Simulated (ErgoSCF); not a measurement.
# C2H3F (SMILES C=CF) at 4 levels

Aim: a comparison of 4 runs (HF/STO-3G, HF/def2-SVP, B3LYP/6-31G*, PBE0/def2-SVP) of C2H3F. 

The calculation is run with ErgoSCF 3.8.

## Step 1: The molecule

C2H3F has 6 atoms, charge 0, and is taken as a singlet. As SMILES, `C=CF`. The shape is that of a PBE0-D4/def2-TZVP optimisation.

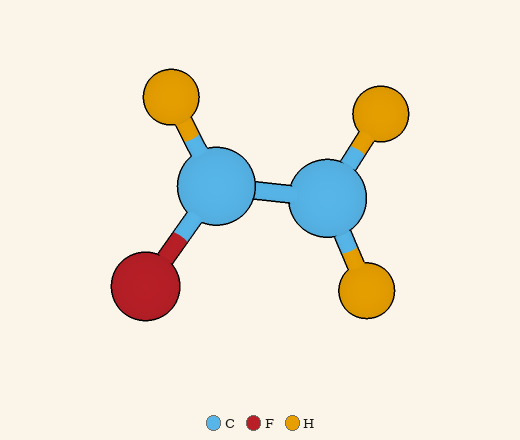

Viewed from a chosen angle; carbon blue, fluorine red, hydrogen amber.

## Step 2: A single-point energy at HF/STO-3G (run 1)

Input file ergo.in:

```
# C2H3F
set_nthreads("env")
scf.max_number_of_iterations = 120
tmpdir = "."
basis = "STO-3G"
scf.use_diagonalization = 1
scf.output_mulliken_pop = 1
molecule_inline Angstrom
C  -0.536200 0.076400 -0.442800
C  0.490000 -0.016300 0.376600
F  0.966200 -1.192400 0.795500
H  -1.043900 -0.803300 -0.816600
H  -0.880200 1.054100 -0.749700
H  1.046100 0.817400 0.790700
EOF
run "HF"
```

The basis set STO-3G is read from a file made from the Basis Set Exchange's data (not shown).

The run is started by

```sh
ergo ergo.in
```

The log of the run:

```text
[...]
INSC SCF_general constructor, number of basis functions: 18
[...]
INSC Energy   1 =       -142.84108196178
[...]
INDE E_LUMO =          0.31897296435
[...]
INSC Energy  13 =       -174.53192885172  ( diff     -0.000000000000625 )
[...]
RESC CONVERGED after  13 iterations.
RESC FINAL ENERGY:       -174.53192885172
[...]
INSC SCF: dipole_moment_x [atomic units] =      -0.07648282
INSC SCF: dipole_moment_y [atomic units] =       0.32874966
INSC SCF: dipole_moment_z [atomic units] =      -0.07200877
[...]
```

It took 0.84 s on 1 thread of Arm Neoverse V2, shared host.

## Step 3: A single-point energy at HF/def2-SVP (run 2)

Input file geom.xyz:

```xyz
6

C     -0.536200     0.076400    -0.442800
C      0.490000    -0.016300     0.376600
F      0.966200    -1.192400     0.795500
H     -1.043900    -0.803300    -0.816600
H     -0.880200     1.054100    -0.749700
H      1.046100     0.817400     0.790700
```

Input file run.inp:

```
# C2H3F
set_nthreads(1)
molecule "geom.xyz"
basis = "def2-SVP"
charge = 0
scf.max_number_of_iterations = 120
tmpdir = "."
scf.use_diagonalization = 1
scf.output_mulliken_pop = 1
run "HF"
```

The basis set def2-SVP is read from a file made from the Basis Set Exchange's data (not shown).

The run is started by

```sh
ergo run.inp
```

The log of the run:

```text
[...]
INSC SCF_general constructor, number of basis functions: 57
[...]
INSC Energy   1 =        -64.82147827854
[...]
INDE E_LUMO =          0.17028876363
[...]
INSC Energy  18 =       -176.74758880909  ( diff     -0.000000000000739 )
[...]
RESC CONVERGED after  18 iterations.
RESC FINAL ENERGY:       -176.74758880909
[...]
INSC SCF: dipole_moment_x [atomic units] =      -0.19086616
INSC SCF: dipole_moment_y [atomic units] =       0.60239494
INSC SCF: dipole_moment_z [atomic units] =      -0.17227459
[...]
```

It took 8.1 s on 1 thread of Arm Neoverse V2, shared host.

Run 3 isn't shown in full; the table further down has it.

## Step 4: The energy at PBE0/def2-SVP (run 4)

Input file mol.xyz:

```xyz
6

C     -0.536200     0.076400    -0.442800
C      0.490000    -0.016300     0.376600
F      0.966200    -1.192400     0.795500
H     -1.043900    -0.803300    -0.816600
H     -0.880200     1.054100    -0.749700
H      1.046100     0.817400     0.790700
```

Input file job.ego:

```
set_nthreads("env")
molecule "mol.xyz"
XC.sparse_mode = 0
XC.radint = 1e-11
scf.output_mulliken_pop = 1
XC.angint = 41
scf.max_number_of_iterations = 120
basis = "def2-SVP"
scf.use_diagonalization = 1
tmpdir = "."
run "PBE0"
```

The basis set def2-SVP is read from a file made from the Basis Set Exchange's data (not shown).

The run is started by

```sh
ergo job.ego
```

The log of the run:

```text
[...]
INDF Weighted mixed functional:
[...]
INSC Energy   1 =        -70.00017363935
[...]
INDE E_LUMO =          0.01991588036
[...]
INSC Energy  16 =       -177.49599127233  ( diff     -0.000000000000455 )
[...]
RESC CONVERGED after  16 iterations.
RESC FINAL ENERGY:       -177.49599127233
[...]
INSC SCF: dipole_moment_x [atomic units] =      -0.13918138
INSC SCF: dipole_moment_y [atomic units] =       0.47780190
INSC SCF: dipole_moment_z [atomic units] =      -0.12691865
[...]
```

Wall time 9.9 s (1 thread of Arm Neoverse V2, shared host).

## Step 5: The series

```
run                               level  integration grid  radint  energy (Eh)  dipole moment (D)  wall time
  1                           HF/STO-3G                 –       –  -174.531929               0.88     0.84 s
  2                         HF/def2-SVP                 –       –  -176.747589               1.66      8.1 s
  3  B3LYP/6-31G* (spherical functions)             Turbo   1e-11  -177.816742               1.20       12 s
  4                       PBE0/def2-SVP             Turbo   1e-11  -177.495991               1.31      9.9 s
```

## Step 6: What came out

| quantity | value |
| --- | --- |
| run 4: total energy | -177.49599 Eh |
| run 4: dipole moment | 1.31 D |

The dipole moment (its size) runs from 0.88 D (HF/STO-3G) to 1.66 D (HF/def2-SVP). Totals of different functionals can't be ranked against each other. In run 1 the basis is minimal, so the values are rough. All runs together took 31 s, the longest 12 s.
